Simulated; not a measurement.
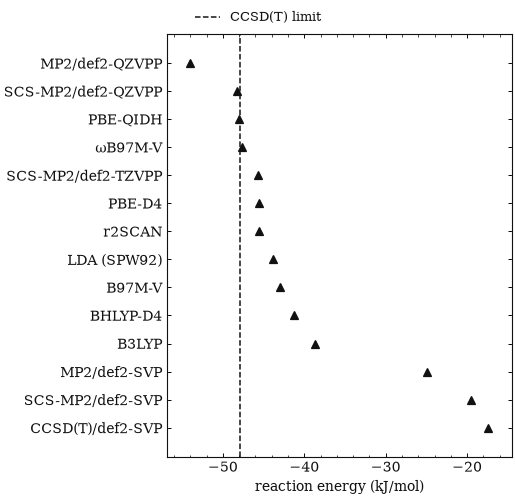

Electronic reaction energy of CH₅O₃Sc (C[O][Sc]([OH])[OH]) + CH₄S (CS) → C₂H₆S (CSC) + ScH₃O₃ ([OH][Sc]([OH])[OH]) (SMILES in brackets) at several levels (functionals in def2-TZVPP unless a basis is named), isolated molecules at PBE0-D4 triple-zeta geometries, minima by their frequencies, no zero-point or thermal terms. The line is frozen-core CCSD(T) at the basis limit (MP2 extrapolated from triple and quadruple zeta, plus CCSD(T) less MP2 in a smaller set). PBE-QIDH holds a correlation term that converges slowly with the basis, so part of the distance to the limit is basis error. No dispersion term is added to PBE-QIDH, r2SCAN and B3LYP. The distance of MP2/def2-QZVPP, SCS-MP2/def2-QZVPP, SCS-MP2/def2-TZVPP, MP2/def2-SVP, SCS-MP2/def2-SVP and CCSD(T)/def2-SVP to the limit includes basis error. The limit lies 4.5 kJ/mol from CCSD(T)/def2-TZVPP, so the line itself is uncertain by a part of that.

Q: What range do the values span, the line included?

A: From −54.0 kJ/mol (MP2/def2-QZVPP) to −17.4 kJ/mol (CCSD(T)/def2-SVP).

Q: Give the values.

A:
| level | kJ/mol | less CCSD(T) limit |
| --- | --- | --- |
| MP2/def2-QZVPP | −54.0 | −6.1 |
| SCS-MP2/def2-QZVPP | −48.2 | −0.3 |
| PBE-QIDH | −48.0 | −0.1 |
| ωB97M-V | −47.6 | 0.3 |
| SCS-MP2/def2-TZVPP | −45.6 | 2.3 |
| PBE-D4 | −45.5 | 2.4 |
| r2SCAN | −45.5 | 2.4 |
| LDA (SPW92) | −43.8 | 4.1 |
| B97M-V | −43.0 | 4.9 |
| BHLYP-D4 | −41.2 | 6.7 |
| B3LYP | −38.7 | 9.2 |
| MP2/def2-SVP | −24.9 | 23.0 |
| SCS-MP2/def2-SVP | −19.6 | 28.3 |
| CCSD(T)/def2-SVP | −17.4 | 30.5 |
| CCSD(T) limit | −47.9 | 0.0 |

Note: no scalar relativity up to krypton; outer-core shells are correlated without core-valence functions, which makes the correlated values less sure; one conformer of each flexible molecule.
